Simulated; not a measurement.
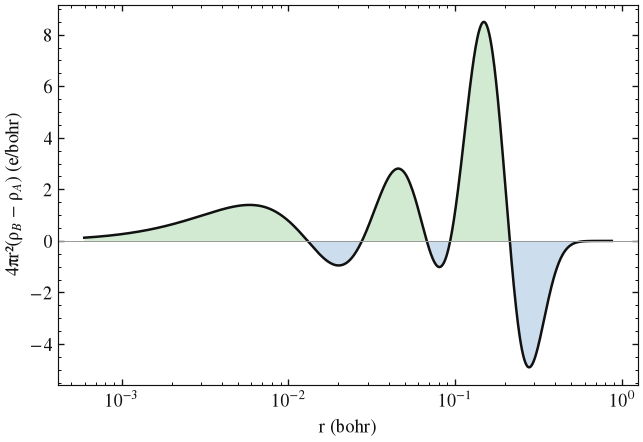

The Po⁷⁸⁺ ion was computed in two configurations: [He] 2s2 2p1 3s1 (2p1/2: 1); [He] 2s2 2p1 4p1 (2p1/2: 1, 4p1/2: 1). All numbers are computed, not measured: Dirac Kohn-Sham, PBE, spin-unpolarised, spherical densities, finite nucleus (the in-house radial solver).

The plot shows the radial density of run B less that of run A; on the logarithmic r axis, areas aren't charges.

**Which run is A and which is B? Where does the charge move?**

A is [He] 2s2 2p1 4p1 (2p1/2: 1, 4p1/2: 1); B is [He] 2s2 2p1 3s1 (2p1/2: 1). B holds 0.69 electrons more than A where the difference is positive (most at r = 0.15 bohr) and 0.69 electrons fewer where it is negative (most at r = 0.28 bohr), with no net change. The energy of B less that of A is −4914 eV.

Cost: two timed runs behind this needed 0.03 s of wall time each, on one thread (processor not recorded).
